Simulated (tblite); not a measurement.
## Geometry relaxation, with input and output: C5H12N2OSi

The run: geometry relaxation of C5H12N2OSi. Method and program: GFN2-xTB geometry optimisation, gas phase (tblite 0.8.0).

It belongs to a series of runs on one base structure; here: H on C replaced by NHCOCH3.

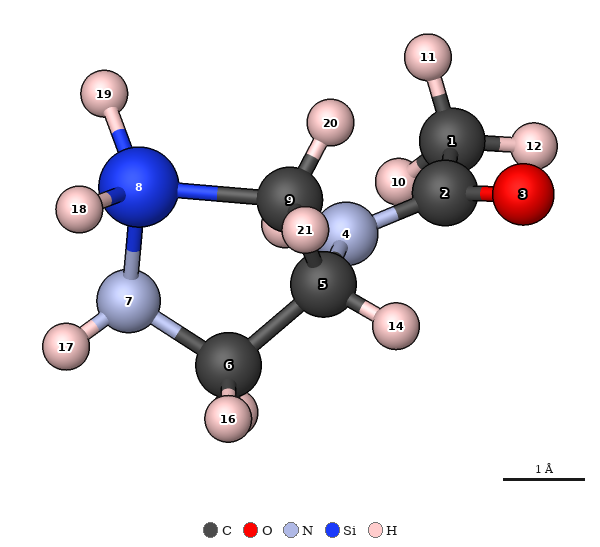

Fig. 1: The starting structure (ball-and-stick view, seen at an oblique angle; atoms are numbered from 1 in the order of the input).

### Key numbers

```csv
quantity,value
outcome,converged
total energy,−775.6732 eV
hardware,"1 CPU thread, shared host"
wall time,3.2 s
peak memory,0.18 GiB
```

### The input
```
{"job": {"kind": "relax", "xc": "GFN2-xTB", "basis": "xTB"}, "charge": 0, "multiplicity": 1}
C      3.262200    -0.149000    -0.323800
C      1.997300    -0.798800     0.181700
O      2.035100    -1.691100     1.043900
N      0.846900    -0.289800    -0.361800
C     -0.480200    -0.772100     0.044900
C     -1.512100    -0.526200    -1.104600
N     -1.881500     0.909600    -1.048800
Si    -1.877500     1.516300     0.585500
C     -0.985700    -0.011200     1.285800
H      3.129100     0.162700    -1.360400
H      3.474200     0.728400     0.289500
H      4.081800    -0.856700    -0.264400
H      0.884600     0.482500    -0.991500
H     -0.397300    -1.842000     0.256200
H     -1.099200    -0.764200    -2.084300
H     -2.399900    -1.144400    -0.921400
H     -2.796800     1.044900    -1.464900
H     -3.292800     1.606800     1.021800
H     -1.083700     2.757700     0.618000
H     -0.184600     0.268300     1.983500
H     -1.728700    -0.614700     1.822100
```

The first line tells a small driver script what to run in tblite; the rest is the geometry in Å.

Launch command:
```bash
OMP_NUM_THREADS=1 python <driver script> task.json out
```

### The program's output
```
step      E/eV     max force
  0    -775.34295    2.163
  1    -775.40585    2.036
  2    -775.44940    0.561
  3    -775.47932    0.497
  4    -775.50856    0.594
  5    -775.52524    0.400
  6    -775.54907    0.341
  7    -775.57042    0.563
  8    -775.58536    0.444
  9    -775.59362    0.215
 10    -775.60090    0.282
 11    -775.60849    0.300
 12    -775.61542    0.323
 13    -775.62065    0.190
 14    -775.62416    0.191
 15    -775.62692    0.196
 16    -775.62893    0.132
 17    -775.63042    0.081
 18    -775.63146    0.107
 19    -775.63228    0.100
 20    -775.63298    0.058
 21    -775.63365    0.060
 22    -775.63439    0.090
 23    -775.63534    0.107
 24    -775.63647    0.084
 25    -775.63765    0.086
 26    -775.63880    0.082
 27    -775.63995    0.095
 28    -775.64111    0.084
 29    -775.64226    0.082
 30    -775.64337    0.090
 31    -775.64442    0.082
 32    -775.64546    0.076
 33    -775.64664    0.086
 34    -775.64811    0.094
 35    -775.64993    0.109
 36    -775.65188    0.122
 37    -775.65356    0.116
 38    -775.65475    0.083
 39    -775.65566    0.073
 40    -775.65660    0.067
 41    -775.65760    0.101
 42    -775.65855    0.098
 43    -775.65932    0.094
 44    -775.65979    0.163
 45    -775.66049    0.060
 46    -775.66120    0.043
 47    -775.66196    0.049
 48    -775.66249    0.054
 49    -775.66298    0.060
 50    -775.66346    0.054
 51    -775.66389    0.046
 52    -775.66417    0.046
 53    -775.66437    0.030
 54    -775.66453    0.034
 55    -775.66469    0.034
 56    -775.66485    0.037
 57    -775.66505    0.046
 58    -775.66531    0.044
 59    -775.66561    0.041
 60    -775.66591    0.053
 61    -775.66613    0.032
 62    -775.66632    0.034
 63    -775.66654    0.041
 64    -775.66681    0.050
 65    -775.66703    0.039
 66    -775.66723    0.038
 67    -775.66744    0.038
 68    -775.66774    0.059
 69    -775.66809    0.062
 70    -775.66841    0.042
 71    -775.66863    0.042
 72    -775.66882    0.031
 73    -775.66901    0.043
 74    -775.66923    0.039
 75    -775.66941    0.027
 76    -775.66951    0.026
 77    -775.66961    0.025
 78    -775.66970    0.023
 79    -775.66979    0.021
 80    -775.66986    0.020
 81    -775.66992    0.021
 82    -775.66999    0.022
 83    -775.67005    0.022
 84    -775.67013    0.021
 85    -775.67020    0.019
 86    -775.67027    0.021
 87    -775.67033    0.021
 88    -775.67039    0.022
 89    -775.67045    0.021
 90    -775.67053    0.019
 91    -775.67062    0.021
 92    -775.67071    0.021
 93    -775.67078    0.021
 94    -775.67085    0.019
 95    -775.67093    0.021
 96    -775.67101    0.018
 97    -775.67108    0.018
 98    -775.67113    0.019
 99    -775.67118    0.016
100    -775.67122    0.014
101    -775.67126    0.015
102    -775.67132    0.017
103    -775.67139    0.021
104    -775.67146    0.025
105    -775.67154    0.024
106    -775.67164    0.022
107    -775.67178    0.026
108    -775.67198    0.034
109    -775.67217    0.039
110    -775.67235    0.029
111    -775.67250    0.026
112    -775.67264    0.032
113    -775.67278    0.048
114    -775.67290    0.028
115    -775.67301    0.019
116    -775.67306    0.017
117    -775.67313    0.015
118    -775.67316    0.014
119    -775.67318    0.007
```

### Trajectory as extended XYZ (Å, eV, eV/Å), 5 of the 120 frames kept, from step=0 to step=119
```
21
Properties=species:S:1:pos:R:3:forces:R:3 step=0 energy=-775.34295
C     3.2622   -0.1490   -0.3238   -0.2180   0.1930  -0.3730
C     1.9973   -0.7988    0.1817   -0.3570  -0.9780   1.2100
O     2.0351   -1.6911    1.0439   -0.4830   1.4250  -1.5540
N     0.8469   -0.2898   -0.3618    0.0500  -1.2390   0.9030
C    -0.4802   -0.7721    0.0449   -0.0400   0.5040  -0.4350
C    -1.5121   -0.5262   -1.1046    0.2440   0.6520   0.9350
N    -1.8815    0.9096   -1.0488   -0.2920  -0.5980   0.0680
Si   -1.8775    1.5163    0.5855   -0.0300  -0.0170  -0.1660
C    -0.9857   -0.0112    1.2858   -0.2300   0.3250   0.1310
H     3.1291    0.1627   -1.3604    0.1120   0.0520   0.0690
H     3.4742    0.7284    0.2895    0.0800  -0.1290  -0.0590
H     4.0818   -0.8567   -0.2644    0.0450   0.0510   0.1240
H     0.8846    0.4825   -0.9915   -0.0380   0.3030  -0.1780
H    -0.3973   -1.8420    0.2562    0.1490   0.0370  -0.0310
H    -1.0992   -0.7642   -2.0843    0.0750  -0.0150  -0.0060
H    -2.3999   -1.1444   -0.9214    0.1970  -0.0860  -0.0570
H    -2.7968    1.0449   -1.4649    0.3620   0.0050  -0.4290
H    -3.2928    1.6068    1.0218    0.3620   0.1730   0.1820
H    -1.0837    2.7577    0.6180   -0.2120  -0.1680   0.0120
H    -0.1846    0.2683    1.9835   -0.1720  -0.4640  -0.3010
H    -1.7287   -0.6147    1.8221    0.3960  -0.0250  -0.0440
21
Properties=species:S:1:pos:R:3:forces:R:3 step=30 energy=-775.64337
C     3.1986   -0.1193   -0.3478    0.0290   0.0050  -0.0090
C     1.9466   -0.8129    0.1474   -0.0120  -0.0170   0.0010
O     1.9745   -1.7675    0.8945   -0.0220  -0.0450  -0.0150
N     0.7952   -0.2926   -0.3345   -0.0130  -0.0040  -0.0160
C    -0.5049   -0.7761    0.0789   -0.0240  -0.0280   0.0190
C    -1.5030   -0.5624   -1.0599   -0.0110   0.0120  -0.0010
N    -1.8915    0.8335   -1.0085   -0.0090   0.0060  -0.0260
Si   -1.8859    1.5068    0.5752   -0.0300   0.0270  -0.0440
C    -1.0063   -0.0059    1.3045   -0.0230   0.0300   0.0120
H     3.1011    0.1836   -1.3855   -0.0260   0.0290  -0.0330
H     3.3959    0.7579    0.2641   -0.0290   0.0420   0.0110
H     4.0368   -0.8006   -0.2445    0.0460  -0.0210   0.0070
H     0.7943    0.5836   -0.8319    0.0360   0.0020  -0.0010
H    -0.3863   -1.8385    0.3033    0.0640  -0.0630   0.0080
H    -1.0346   -0.7863   -2.0244   -0.0080  -0.0120   0.0010
H    -2.3643   -1.2323   -0.9362    0.0210  -0.0160   0.0240
H    -2.5121    1.1142   -1.7502    0.0250  -0.0060   0.0270
H    -3.1866    1.7028    1.2245   -0.0030   0.0500  -0.0200
H    -1.1013    2.7414    0.5037   -0.0080   0.0240   0.0580
H    -0.1734    0.2148    1.9670    0.0050  -0.0150   0.0040
H    -1.7015   -0.6272    1.8671   -0.0090   0.0000  -0.0080
21
Properties=species:S:1:pos:R:3:forces:R:3 step=60 energy=-775.66591
C     3.1711   -0.0780   -0.3765   -0.0070  -0.0090   0.0040
C     1.9565   -0.8912    0.0333    0.0090   0.0080  -0.0070
O     2.0266   -1.9845    0.5517   -0.0060  -0.0270   0.0120
N     0.7851   -0.2764   -0.2394    0.0020   0.0130  -0.0230
C    -0.5098   -0.7935    0.1480    0.0200   0.0170   0.0100
C    -1.4879   -0.6002   -1.0120    0.0150   0.0030   0.0010
N    -1.8055    0.8160   -1.0262   -0.0370   0.0190  -0.0330
Si   -1.8578    1.5282    0.5392    0.0040  -0.0050   0.0020
C    -1.0598    0.0002    1.3386    0.0110  -0.0050  -0.0010
H     3.1005    0.2133   -1.4221    0.0000   0.0040   0.0210
H     3.2317    0.8175    0.2392   -0.0030   0.0080  -0.0260
H     4.0689   -0.6699   -0.2247   -0.0130  -0.0120  -0.0080
H     0.7798    0.6484   -0.6411   -0.0070  -0.0130   0.0340
H    -0.3624   -1.8515    0.3862   -0.0010   0.0260  -0.0050
H    -1.0245   -0.8933   -1.9587   -0.0030   0.0000  -0.0170
H    -2.3795   -1.2214   -0.8569    0.0120  -0.0210  -0.0020
H    -2.3691    1.1065   -1.8087    0.0210  -0.0200   0.0330
H    -3.1851    1.8016    1.0978   -0.0120   0.0070   0.0080
H    -1.0251    2.7339    0.5298    0.0030   0.0090  -0.0070
H    -0.2593    0.2083    2.0444   -0.0130  -0.0010   0.0140
H    -1.8032   -0.5969    1.8646    0.0060  -0.0040  -0.0110
21
Properties=species:S:1:pos:R:3:forces:R:3 step=89 energy=-775.67045
C     3.1816   -0.0932   -0.3980   -0.0100  -0.0080   0.0030
C     1.9607   -0.9044   -0.0055   -0.0100  -0.0090   0.0030
O     2.0173   -2.0425    0.4092   -0.0060   0.0120  -0.0050
N     0.7985   -0.2361   -0.1724    0.0010   0.0080   0.0010
C    -0.4988   -0.7698    0.1780   -0.0010  -0.0070  -0.0100
C    -1.4577   -0.6050   -1.0044    0.0030   0.0040  -0.0010
N    -1.8393    0.7954   -1.0220   -0.0060  -0.0100   0.0120
Si   -1.8762    1.5365    0.5291   -0.0090   0.0090  -0.0090
C    -1.0957    0.0123    1.3514    0.0050   0.0040  -0.0010
H     3.1253    0.1771   -1.4503    0.0080   0.0000   0.0070
H     3.2350    0.8166    0.1965   -0.0040  -0.0100  -0.0060
H     4.0745   -0.6871   -0.2260   -0.0040   0.0060  -0.0110
H     0.8031    0.7170   -0.4989    0.0060   0.0040  -0.0020
H    -0.3383   -1.8248    0.4174    0.0040  -0.0090   0.0090
H    -0.9626   -0.8712   -1.9441    0.0010  -0.0030   0.0120
H    -2.3234   -1.2684   -0.8726    0.0120   0.0150  -0.0080
H    -2.4157    1.0569   -1.8039    0.0060   0.0040   0.0030
H    -3.1934    1.8529    1.0886   -0.0050  -0.0120  -0.0080
H    -1.0187    2.7273    0.5026   -0.0040   0.0020   0.0000
H    -0.3288    0.2220    2.0923    0.0120  -0.0030   0.0090
H    -1.8561   -0.5950    1.8399    0.0000   0.0020   0.0010
21
Properties=species:S:1:pos:R:3:forces:R:3 step=119 energy=-775.67318
C     3.1913   -0.1364   -0.4402   -0.0010   0.0010  -0.0020
C     1.9574   -0.9270   -0.0487    0.0020   0.0010   0.0020
O     1.9843   -2.0968    0.2692    0.0030  -0.0030   0.0000
N     0.8194   -0.2004   -0.0899   -0.0010  -0.0030   0.0040
C    -0.4856   -0.7376    0.2243    0.0030   0.0000   0.0060
C    -1.4085   -0.5924   -0.9898    0.0020   0.0000   0.0030
N    -1.8139    0.8001   -1.0241   -0.0040   0.0050  -0.0020
Si   -1.9453    1.5335    0.5246    0.0010  -0.0010   0.0010
C    -1.1189    0.0483    1.3756    0.0000   0.0010   0.0000
H     3.1299    0.1418   -1.4903    0.0030   0.0030  -0.0010
H     3.2695    0.7678    0.1587    0.0000  -0.0010   0.0020
H     4.0738   -0.7503   -0.2864   -0.0040  -0.0010  -0.0030
H     0.8404    0.7648   -0.3779   -0.0020  -0.0020   0.0000
H    -0.3243   -1.7901    0.4752    0.0000  -0.0020  -0.0010
H    -0.8751   -0.8535   -1.9092    0.0000   0.0010  -0.0040
H    -2.2661   -1.2701   -0.8878   -0.0030  -0.0030   0.0020
H    -2.3583    1.0527   -1.8314    0.0010   0.0010  -0.0010
H    -3.2995    1.7720    1.0343    0.0030  -0.0010   0.0000
H    -1.1526    2.7675    0.5304   -0.0030   0.0030  -0.0020
H    -0.3650    0.2976    2.1184   -0.0010  -0.0030  -0.0010
H    -1.8615   -0.5746    1.8717   -0.0020   0.0040  -0.0030
```

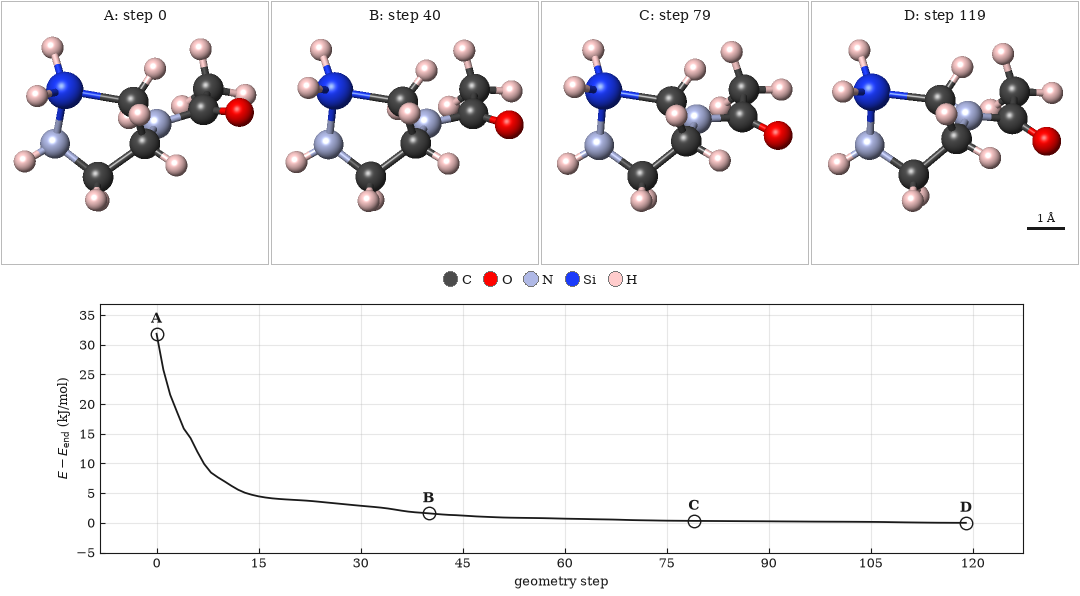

Fig. 2: Frames of the relaxation (ball-and-stick view, seen at a tilt) above the curves, on which the letters mark them (steps are counted from 0).

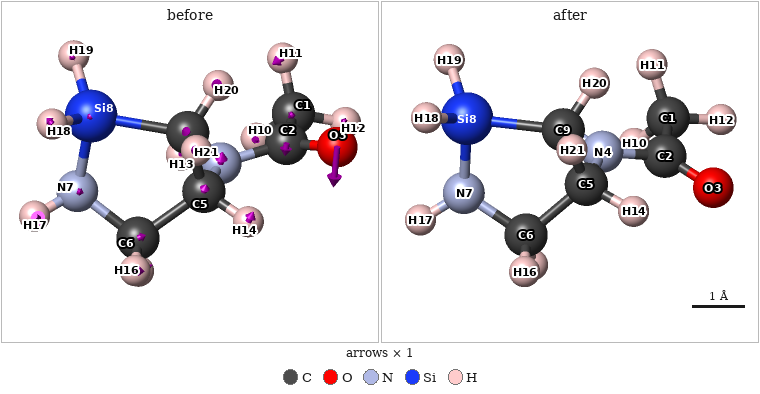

Fig. 3: Before (left) and after (right) the relaxation, at one scale (ball-and-stick view, seen at a tilt). The pink arrows give the displacements, at true length. O3 moves most after the best rigid fit: 0.87 Å. Largest moves by element: O 0.87 Å, H 0.68 Å, N 0.29 Å, C 0.27 Å, Si 0.09 Å. Among the contacts that change: C6–N7 1.484 → 1.451 Å, C5–C6 1.564 → 1.532 Å, C2–O3 1.241 → 1.213 Å, N7–Si8 1.743 → 1.719 Å. Among the angles that change: Si8–N7–H17 109.9° → 125.1°, N7–Si8–H18 107.1° → 117.0°, H18–Si8–H19 117.1° → 111.2°. After 119 geometry steps the energy has fallen by 31.9 kJ/mol. Largest force component: 1.6 eV/Å at the start, 0.006 eV/Å at the end. (Atoms are counted from 1 in the order of the input.)

Hardware: one thread of AMD EPYC. The machine was shared with other jobs.
